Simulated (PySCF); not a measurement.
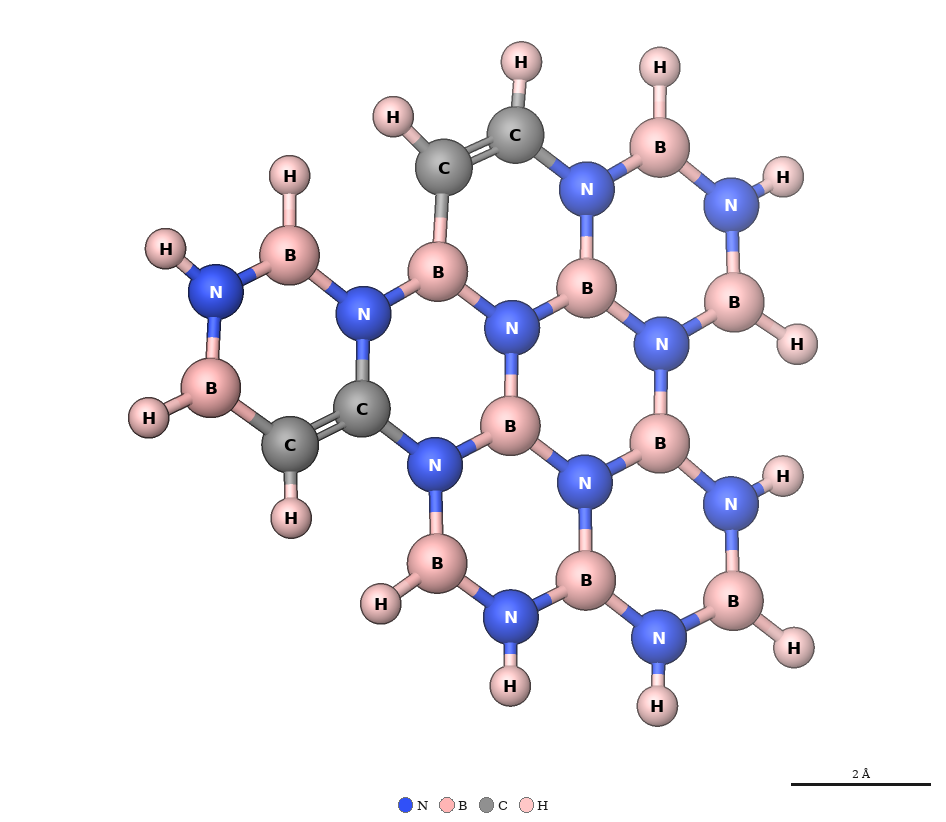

Distant atoms are faded towards the background colour. The geometry was computed by an optimisation with GFN2-xTB. No frequency run is at hand to confirm it as a minimum. Masses are those of the most abundant isotopes; constants are for the rigid equilibrium geometry.

Question: What kind of rotor is it, and what are its rotational constants in MHz?

Answer: An asymmetric top (Cs): A = 303, B = 206, C = 123 MHz. Ray's parameter κ is −0.08, midway between the limits.

Cost: the calculation behind this (40 atoms in its input) took 5 min of wall time on 2 threads of Intel Xeon at 2.5 GHz, with a peak memory of 1.5 GiB. The host was shared with other jobs.
